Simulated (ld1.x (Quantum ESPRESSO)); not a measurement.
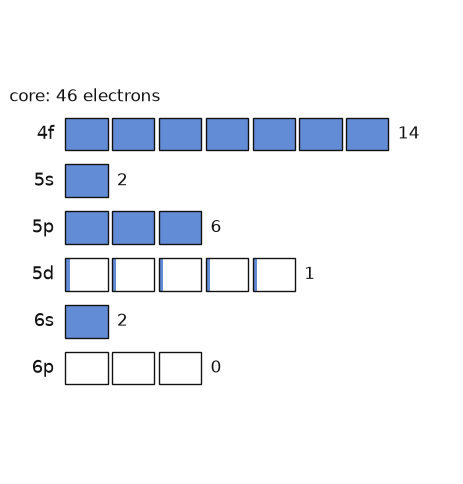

Figure 1. The valence shells of the reference configuration: a box for each of the 2l + 1 orbitals, shaded by the share of the shell that is filled, with the electron count at the right.

**Run report: Lu, pseudopotential generation**

Lutetium (Lu, Z = 71), core [Kr] 4d10, reference valence 4f14 5s2 5p6 5d1 6s2 6p0, valence charge 25. Level asked for: PAW potential, PBE, scalar-relativistic, made with ld1.x (Quantum ESPRESSO) 7.5.

## The input
```
 &input
   title='Lu', zed=71., rel=1, dft='PBE', iswitch=3,
   config='[Xe] 4f14 5d1 6s2 6p0',
   nld=4, rlderiv=3.20, eminld=-6.0, emaxld=5.0, deld=0.02
 /
 &inputp
   pseudotype=3, lpaw=.true., tm=.true., lloc=-1, rcloc=0.70,
   nlcc=.true., new_core_ps=.true.,
   which_augfun='PSQ', rmatch_augfun_nc=.true.,
   file_pseudopw='Lu.UPF', file_wfcaegen='ae.wfc', file_wfcncgen='nc.wfc', file_beta='beta', file_chi='chi', file_wfcusgen='us.wfc'
 /
8
5S  1  0   2.00   0.00  1.75  2.25  0.0
6S  2  0   2.00   0.00  1.75  2.25  0.0
5P  2  1   6.00   0.00  1.95  2.45  0.0
6P  3  1   0.00   0.00  1.95  2.45  0.0
5D  3  2   1.00   0.00  2.25  2.95  0.0
5D  3  2   0.00   1.30  2.25  2.95  0.0
4F  4  3  14.00   0.00  0.55  0.75  0.0
4F  4  3   0.00  -0.15  0.55  0.75  0.0
 &test
   configts(1)='4f14 5s2 5p6 5d1 6s2 6p0'
 /
```

Run as:
```bash
ld1.x < Lu.in > Lu.out
```

## Log
```
     Program LD1 v.7.5
     --------------------------- All-electron run ----------------------------

     Lu
     scalar relativistic calculation

     atomic number is 71.00
     dft =PBE   lsd =0 sic =0 latt =0  beta=0.20 tr2=1.0E-14
     Exchange-correlation= PBE
                           (   1   4   3   4   0   0   0)
     mesh =1271 r(mesh) = 100.71756 a.u. xmin = -7.00 dx = 0.01250
     1 Ry =  13.60569312 eV, c = 137.03599908

     n l     nl                  e(Ry)          e(Ha)          e(eV)
     1 0     1S 1( 2.00)     -4648.5360     -2324.2680    -63246.5547
     2 0     2S 1( 2.00)      -791.2845      -395.6422    -10765.9736
     2 1     2P 1( 6.00)      -696.0548      -348.0274     -9470.3078
     3 0     3S 1( 2.00)      -179.3236       -89.6618     -2439.8215
     3 1     3P 1( 6.00)      -150.7516       -75.3758     -2051.0794
     4 0     4S 1( 2.00)       -35.6988       -17.8494      -485.7065
     4 1     4P 1( 6.00)       -26.3256       -13.1628      -358.1779
     3 2     3D 1(10.00)      -116.4756       -58.2378     -1584.7315
     5 0     5S 1( 2.00)        -4.4877        -2.2439       -61.0585
     5 1     5P 1( 6.00)        -2.3270        -1.1635       -31.6611
     4 2     4D 1(10.00)       -14.1055        -7.0527      -191.9148
     4 3     4F 1(14.00)        -0.7073        -0.3537        -9.6238
     5 2     5D 1( 1.00)        -0.1286        -0.0643        -1.7493
     6 0     6S 1( 2.00)        -0.3424        -0.1712        -4.6591
     6 1     6P 1( 0.00)        -0.0988        -0.0494        -1.3448

     final scf error:  8.3E-15 reached in  37 iterations

     Etot =  -29126.697660 Ry,  -14563.348830 Ha, -396288.910042 eV

     Ekin =   31830.985536 Ry,   15915.492768 Ha,  433082.621009 eV
     Encl =  -71781.075823 Ry,  -35890.537911 Ha, -976631.289685 eV
     Eh   =   11423.681959 Ry,    5711.840979 Ha,  155427.111063 eV
     Exc  =    -600.289331 Ry,    -300.144666 Ha,   -8167.352428 eV

     normalization and overlap integrals

     s(1S/1S) =  1.000000  <r> =   0.0193  <r2> =    0.0005  r(max) =   0.0121
     s(2S/2S) =  1.000000  <r> =   0.0818  <r2> =    0.0079  r(max) =   0.0689
     s(2P/2P) =  1.000000  <r> =   0.0729  <r2> =    0.0065  r(max) =   0.0564
     s(3S/3S) =  1.000000  <r> =   0.2126  <r2> =    0.0517  r(max) =   0.1969
     s(3P/3P) =  1.000000  <r> =   0.2123  <r2> =    0.0523  r(max) =   0.1920
     s(4S/4S) =  1.000000  <r> =   0.4779  <r2> =    0.2579  r(max) =   0.4437
     s(4P/4P) =  1.000000  <r> =   0.5078  <r2> =    0.2935  r(max) =   0.4664
     s(3D/3D) =  1.000000  <r> =   0.1925  <r2> =    0.0434  r(max) =   0.1572
     s(5S/5S) =  1.000000  <r> =   1.1711  <r2> =    1.5453  r(max) =   1.0380
     s(5P/5P) =  1.000000  <r> =   1.3946  <r2> =    2.2180  r(max) =   1.1910
     s(4D/4D) =  1.000000  <r> =   0.5475  <r2> =    0.3481  r(max) =   0.4782
     s(4F/4F) =  1.000000  <r> =   0.7246  <r2> =    0.7011  r(max) =   0.4664
     s(5D/5D) =  1.000000  <r> =   2.9304  <r2> =   11.0633  r(max) =   1.8447
     s(6S/6S) =  1.000000  <r> =   3.6444  <r2> =   15.1664  r(max) =   3.0797
     s(6P/6P) =  1.000000  <r> =   5.3952  <r2> =   33.9240  r(max) =   4.2623

     ------------------------ End of All-electron run ------------------------

     --------------------- Generating PAW atomic setup --------------------

      Generating local potential from pseudized AE potential:
      Matching radius rcloc =   0.7000

      Local pseudo, rcloc= 0.696 Estimated cut-off energy=    51.14 Ry

      Computing core charge for nlcc:

       r > 0.57 : true rho core
      Core charge pseudized with two Bessel functions
      Integrated core pseudo-charge :  25.80
      Wfc-us  5S rcutus= 2.253  Estimated cut-off energy=    11.33 Ry
      Wfc-us  6S rcutus= 2.253  Estimated cut-off energy=    23.11 Ry
      Wfc-us  5P rcutus= 2.429  Estimated cut-off energy=    14.67 Ry
      Wfc-us  6P rcutus= 2.429  Estimated cut-off energy=    27.47 Ry
      Wfc-us  5D rcutus= 2.966  Estimated cut-off energy=    12.96 Ry
      Wfc-us  5D rcutus= 2.966  Estimated cut-off energy=    24.20 Ry
      Wfc-us  4F rcutus= 0.750  Estimated cut-off energy=   277.71 Ry
      Wfc-us  4F rcutus= 0.750  Estimated cut-off energy=   280.17 Ry

     Required augmentation: PSQ   radius:    2.950000

     Q pseudized with Bessel functions
     Expected ecutrho=    1816.9423 due to l1=  3   l2=  3

 %%%%%%%%%%%%%%%%%%%%%%%%%%%%%%%%%%%%%%%%%%%%%%%%%%%%%%%%%%%%%%%%%%%%%%%%%%%%%%
     Error in routine new_paw_hamiltonian (1):
     negative rho
 %%%%%%%%%%%%%%%%%%%%%%%%%%%%%%%%%%%%%%%%%%%%%%%%%%%%%%%%%%%%%%%%%%%%%%%%%%%%%%

     stopping ...
```

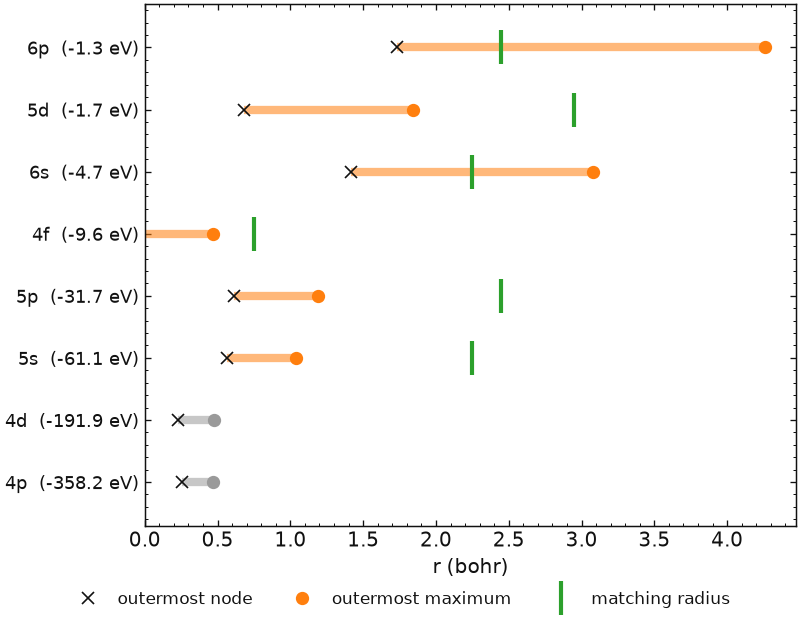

Figure 2. Outer shells of the all-electron reference atom: each bar runs from the outermost node (or the nucleus) to the outermost maximum of u(r); the tick is the radius chosen for the pseudo-wave. Shells without a tick have no pseudo-wave of their own. Levels, nodes and maxima are from ld1.x, scalar-relativistic.

- Radii against the shells: 5s: 2.25 bohr, outside the maximum; 5p: 2.45 bohr, outside the maximum; 4f: 0.75 bohr, outside the maximum; 6s: 2.25 bohr, between node and maximum; 5d: 2.95 bohr, outside the maximum; 6p: 2.45 bohr, between node and maximum.

## Outcome

- outcome: ended with an error
- hardware: 1 CPU thread, shared host

## What went wrong

The generator stopped with the message “new_paw_hamiltonian: negative rho”. In words: the spherical valence density built from the smooth waves and the augmentation charge turned negative at some radius.

The run behind this lasted 0.31 s of wall time on one thread (processor not recorded).
